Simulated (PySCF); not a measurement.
# C5H11NO2Si: what the fields show

```yaml
atoms:
  - { symbol: C, position_ang: [-2.5792, 0.6763, 0.0480] }
  - { symbol: C, position_ang: [-2.3868, -0.8076, -0.2730] }
  - { symbol: C, position_ang: [-1.1502, -0.7371, 0.6346] }
  - { symbol: Si, position_ang: [0.4797, -0.6180, -0.3303] }
  - { symbol: O, position_ang: [1.0067, 0.9380, -0.3706] }
  - { symbol: C, position_ang: [2.3870, 0.9938, -0.1584] }
  - { symbol: C, position_ang: [2.8028, -0.2863, 0.5967] }
  - { symbol: O, position_ang: [1.7901, -1.2366, 0.4392] }
  - { symbol: N, position_ang: [-1.6718, 0.5289, 1.1842] }
  - { symbol: H, position_ang: [-3.5802, 0.9990, 0.3423] }
  - { symbol: H, position_ang: [-2.2047, 1.3263, -0.7511] }
  - { symbol: H, position_ang: [-2.2172, -1.0636, -1.3150] }
  - { symbol: H, position_ang: [-3.1771, -1.4329, 0.1342] }
  - { symbol: H, position_ang: [-1.1064, -1.5133, 1.4041] }
  - { symbol: H, position_ang: [0.4197, -1.1867, -1.6774] }
  - { symbol: H, position_ang: [2.6180, 1.8963, 0.4111] }
  - { symbol: H, position_ang: [2.8924, 1.0417, -1.1278] }
  - { symbol: H, position_ang: [3.7361, -0.6914, 0.1984] }
  - { symbol: H, position_ang: [2.9267, -0.0880, 1.6658] }
  - { symbol: H, position_ang: [-0.9908, 1.2717, 1.3031] }
```

Geometry: GFN2-xTB.

The calculation used PySCF 2.14.0, PBE0/pcSseg-1, SCF density, gas phase, non-relativistic.

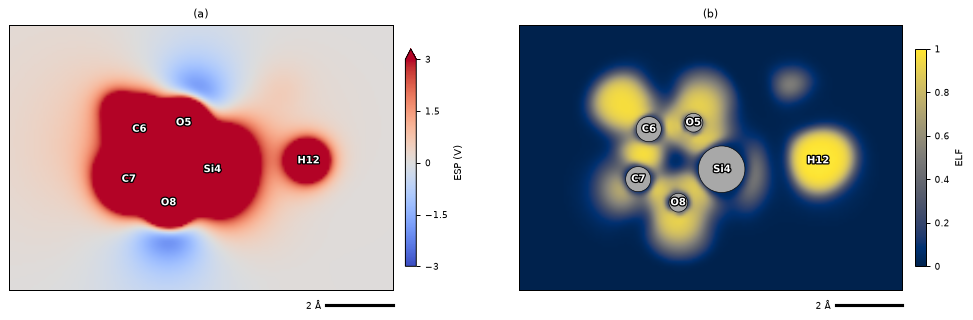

Figure 1. (a) molecular electrostatic potential; (b) electron localisation function on the plane of atoms Si4, O8 and C7. Grey discs cover the atomic cores in the ELF map.

Question: Describe what can be read from this map.

Answer:
- The section cuts through Si, O, C and H sites.
- C–O (1.40 Å): the ELF peaks at about 0.85 between the atoms: a shared but strongly polarised pair.
- C–C (1.54 Å): the ELF peaks at about 0.95 between the atoms: a shared electron pair.
- Si–O (1.64 Å): the ELF peaks at about 0.85 between the atoms (a shared but strongly polarised pair).
- The ELF also peaks beside O8 and O5, away from the bonds: lone-pair regions.
- In this plane, outside the dense part of the molecule, the potential is most negative (−2.0 V) near O8.

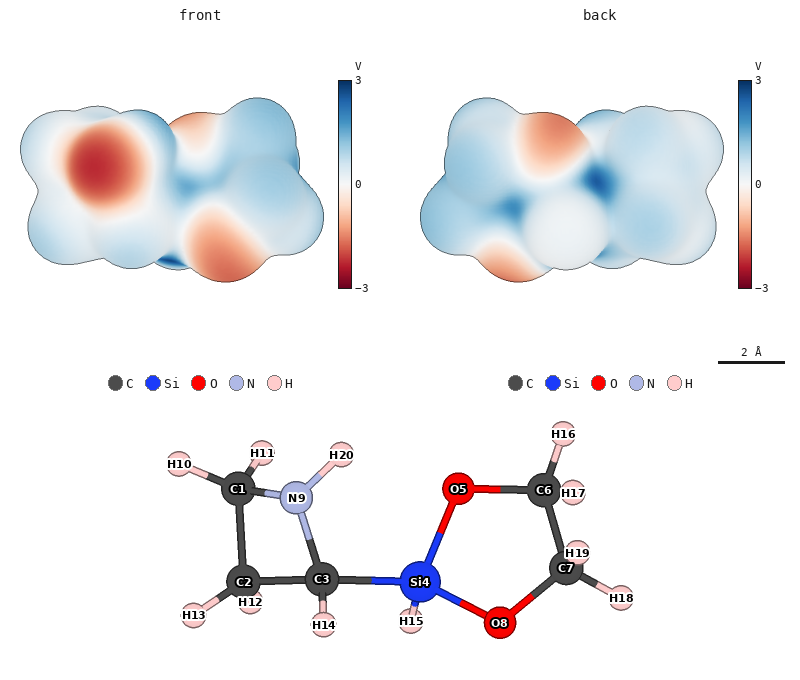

Figure 2. The electrostatic potential painted on the density surface at 0.004 e/bohr³, seen from the front and from behind; the colour scale runs from red (negative) to blue (positive). The bare structure is drawn below in the same view.

Question: Where is the surface potential most negative and most positive?

Answer: The most negative region (about −2.2 V, or −51 kcal/mol for a unit charge) lies over N9, the most positive (about +2.4 V, or +55 kcal/mol for a unit charge) over Si4. N9 is a likely acceptor of a hydrogen bond.

Question: What dipole moment does the calculation give?

Answer: Its dipole moment is 1.49 D.

Cost: the PBE0/pcSseg-1 NMR shielding run behind this (20 atoms in its input) took 82 s on one thread of Intel Xeon at 2.7 GHz, with a peak memory of 1 GiB. The host was shared with other jobs, which can slow a run.
